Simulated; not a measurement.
# Electron bands of puckered GeS bilayer

Puckered GeS bilayer, a = 4.245 Å and b = 3.706 Å in the plane. These bands were taken from a PBE calculation by the program (a plane-wave cutoff of 420 eV and 10 × 12 × 1 k-points). Zero is the top of the valence band.

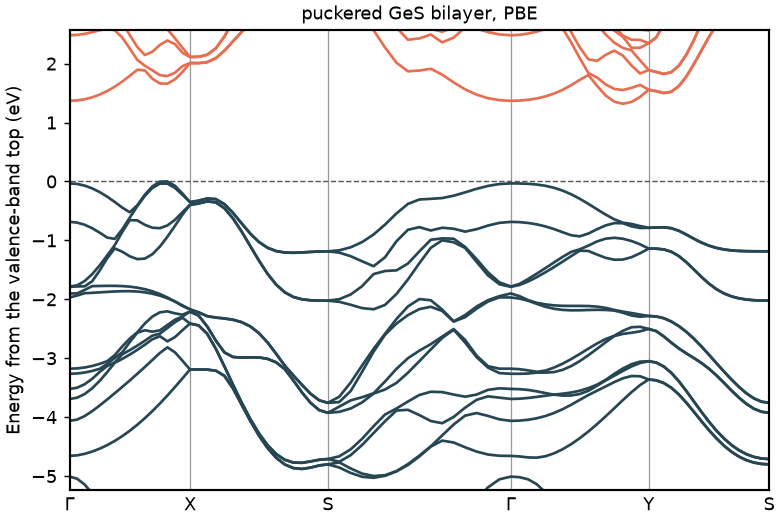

**Where on the path does the valence band peak?** Between X and Γ (about 19 % of the way from X).

**Where does the lowest empty state lie?** Between Y and Γ (about 19 % of the way from Y).

**Is the gap on this path direct, and how large is it?** Indirect, 1.32 eV; the smallest vertical gap is 1.40 eV.

Gaps from PBE tend to fall short of measured ones, often by a third or more. The run leaves out spin–orbit coupling, which splits some of these bands by up to a few tenths of an eV.

The run (SCF, bands and DOS, PBE-D3(BJ), GeS, 8 atoms, k-mesh 10×12×1, cutoff 420 eV) took 44 s on 4 threads of Intel Xeon Platinum 8488C (Sapphire Rapids), shared host.
